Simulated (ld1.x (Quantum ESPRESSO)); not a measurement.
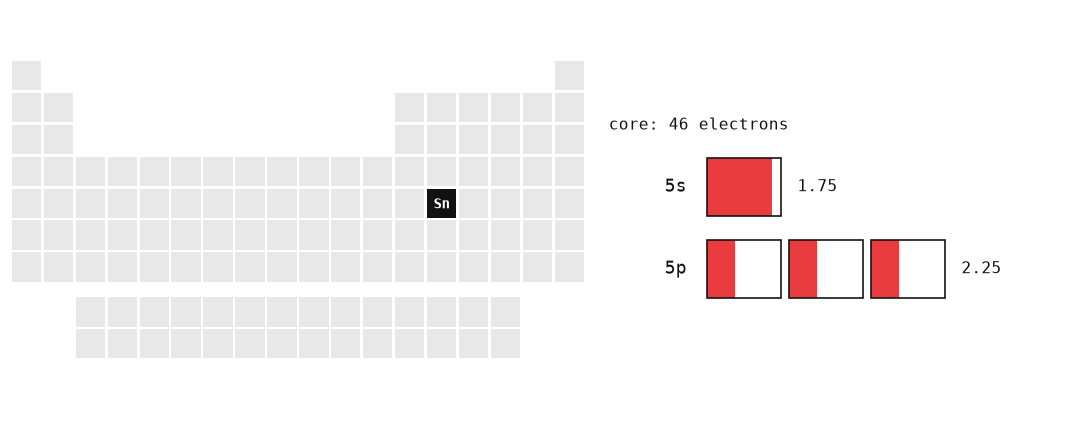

**Figure 1.** Left, the place of tin in the periodic table; right, the valence shells of the reference configuration: a box for each of the 2l + 1 orbitals, shaded by the share of the shell that is filled, with the electron count at the right.

Sn: pseudopotential generation

- system: tin (Sn, Z = 50), core [Kr] 4d10, reference valence 5s1.75 5p2.25, valence charge 4.
- method: PAW potential, LDA (PZ), scalar-relativistic, made with ld1.x (Quantum ESPRESSO) 7.5

**What the run reported**

- outcome: ended with an error
- hardware: 1 CPU thread, shared host

**What went wrong**

The generator stopped with the message “new_paw_hamiltonian: negative rho”. In words: the spherical valence density built from the smooth waves and the augmentation charge turned negative at some radius. The 5s radius (0.850 bohr) lies inside the outermost all-electron node (0.984 bohr).

**Input**
```
 &input
   title='Sn', zed=50., rel=1, dft='PZ', iswitch=3,
   config='[Kr] 4d10 5s1.75 5p2.25 5d-2',
   nld=3, rlderiv=3.20, eminld=-3.0, emaxld=5.0, deld=0.02
 /
 &inputp
   pseudotype=3, lpaw=.true., tm=.true., lloc=-1, rcloc=1.25,
   nlcc=.true., new_core_ps=.true., rcore=0.55,
   which_augfun='BESSEL', rmatch_augfun=0.65,
   file_pseudopw='Sn.UPF', file_wfcaegen='ae.wfc', file_wfcncgen='nc.wfc', file_beta='beta', file_chi='chi', file_wfcusgen='us.wfc'
 /
6
5S  1  0   1.75   0.00  0.65  0.85  0.0
5S  1  0   0.00   0.95  0.65  0.85  0.0
5P  2  1   2.25   0.00  2.15  2.95  0.0
5P  2  1   0.00   0.20  2.15  2.95  0.0
5D  3  2  -2.00   0.35  2.20  2.40  0.0
5D  3  2  -2.00   1.45  2.20  2.40  0.0
 &test
   configts(1)='5s1.75 5p2.25'
 /
```

Launched with:
```bash
ld1.x < Sn.in > Sn.out
```

**Log**
```
     Program LD1 v.7.5
     --------------------------- All-electron run ----------------------------

     Sn
     scalar relativistic calculation

     atomic number is 50.00
     dft =PZ   lsd =0 sic =0 latt =0  beta=0.20 tr2=1.0E-14
     Exchange-correlation= PZ
                           (   1   1   0   0   0   0   0)
     mesh =1243 r(mesh) = 100.78374 a.u. xmin = -7.00 dx = 0.01250
     1 Ry =  13.60569312 eV, c = 137.03599908

     n l     nl                  e(Ry)          e(Ha)          e(eV)
     1 0     1S 1( 2.00)     -2130.0320     -1065.0160    -28980.5616
     2 0     2S 1( 2.00)      -321.6503      -160.8252     -4376.2759
     2 1     2P 1( 6.00)      -288.9254      -144.4627     -3931.0299
     3 0     3S 1( 2.00)       -62.0543       -31.0271      -844.2912
     3 1     3P 1( 6.00)       -51.3594       -25.6797      -698.7808
     4 0     4S 1( 2.00)        -9.8521        -4.9261      -134.0449
     4 1     4P 1( 6.00)        -6.6111        -3.3055       -89.9480
     3 2     3D 1(10.00)       -34.8449       -17.4224      -474.0887
     4 2     4D 1(10.00)        -1.9311        -0.9656       -26.2742
     5 0     5S 1( 1.75)        -0.8116        -0.4058       -11.0422
     5 1     5P 1( 2.25)        -0.2964        -0.1482        -4.0326

     final scf error:  6.0E-15 reached in  41 iterations

     Etot =  -12343.603657 Ry,   -6171.801828 Ha, -167943.283386 eV

     Ekin =   12884.482019 Ry,    6442.241010 Ha,  175302.308403 eV
     Encl =  -29858.524419 Ry,  -14929.262210 Ha, -406245.920356 eV
     Eh   =    4949.164613 Ry,    2474.582306 Ha,   67336.814939 eV
     Exc  =    -318.725870 Ry,    -159.362935 Ha,   -4336.486371 eV

     normalization and overlap integrals

     s(1S/1S) =  1.000000  <r> =   0.0291  <r2> =    0.0011  r(max) =   0.0188
     s(2S/2S) =  1.000000  <r> =   0.1256  <r2> =    0.0186  r(max) =   0.1068
     s(2P/2P) =  1.000000  <r> =   0.1096  <r2> =    0.0147  r(max) =   0.0853
     s(3S/3S) =  1.000000  <r> =   0.3399  <r2> =    0.1321  r(max) =   0.3090
     s(3P/3P) =  1.000000  <r> =   0.3381  <r2> =    0.1327  r(max) =   0.3013
     s(4S/4S) =  1.000000  <r> =   0.8183  <r2> =    0.7583  r(max) =   0.7412
     s(4P/4P) =  1.000000  <r> =   0.8857  <r2> =    0.8975  r(max) =   0.7890
     s(3D/3D) =  1.000000  <r> =   0.3148  <r2> =    0.1177  r(max) =   0.2498
     s(4D/4D) =  1.000000  <r> =   1.1001  <r2> =    1.4417  r(max) =   0.8829
     s(5S/5S) =  1.000000  <r> =   2.3740  <r2> =    6.4418  r(max) =   1.9897
     s(5P/5P) =  1.000000  <r> =   3.1912  <r2> =   11.9147  r(max) =   2.5231

     ------------------------ End of All-electron run ------------------------

     --------------------- Generating PAW atomic setup --------------------

      Generating local potential from pseudized AE potential:
      Matching radius rcloc =   1.2500

      Local pseudo, rcloc= 1.237 Estimated cut-off energy=    16.32 Ry

      Computing core charge for nlcc:

       r > 0.56 : true rho core
      Core charge pseudized with two Bessel functions
      Integrated core pseudo-charge :  28.94
      Wfc-us  5S rcutus= 0.850  Estimated cut-off energy=    84.44 Ry
      Wfc-us  5S rcutus= 0.850  Estimated cut-off energy=    88.77 Ry
      Wfc-us  5P rcutus= 2.968  Estimated cut-off energy=     8.73 Ry
      Wfc-us  5P rcutus= 2.968  Estimated cut-off energy=    10.08 Ry
      Wfc-us  5D rcutus= 2.370  Estimated cut-off energy=    18.15 Ry
      Wfc-us  5D rcutus= 2.370  Estimated cut-off energy=    19.39 Ry

     Required augmentation: BESSEL   radius:    0.650000
     Suggested rho cutoff for augmentation: 232.07 Ry

 %%%%%%%%%%%%%%%%%%%%%%%%%%%%%%%%%%%%%%%%%%%%%%%%%%%%%%%%%%%%%%%%%%%%%%%%%%%%%%
     Error in routine new_paw_hamiltonian (1):
     negative rho
 %%%%%%%%%%%%%%%%%%%%%%%%%%%%%%%%%%%%%%%%%%%%%%%%%%%%%%%%%%%%%%%%%%%%%%%%%%%%%%

     stopping ...
```

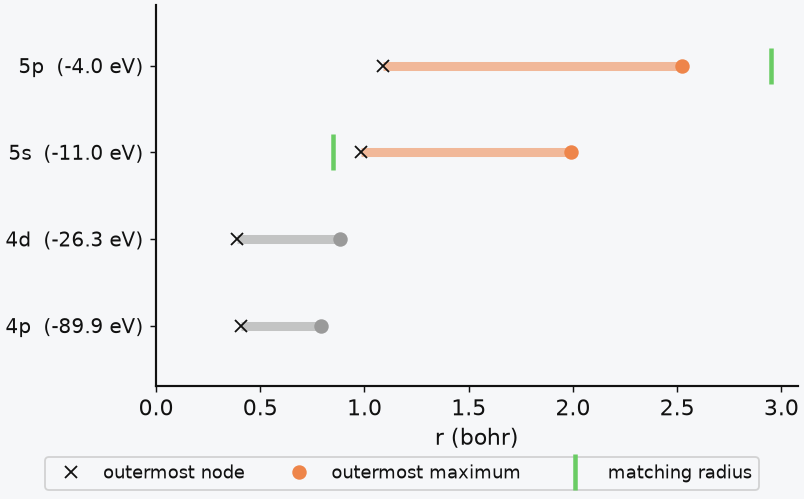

**Figure 2.** Outer shells of the all-electron reference atom: each bar runs from the outermost node (or the nucleus) to the outermost maximum of u(r); the tick is the radius chosen for the pseudo-wave. Shells without a tick have no pseudo-wave of their own. Levels, nodes and maxima are from ld1.x, scalar-relativistic.

- Radii against the shells: 5s: 0.85 bohr, inside the outermost node; 5p: 2.95 bohr, outside the maximum.

Run time: the run behind this lasted 0.2 s of wall time on one thread (processor not recorded).
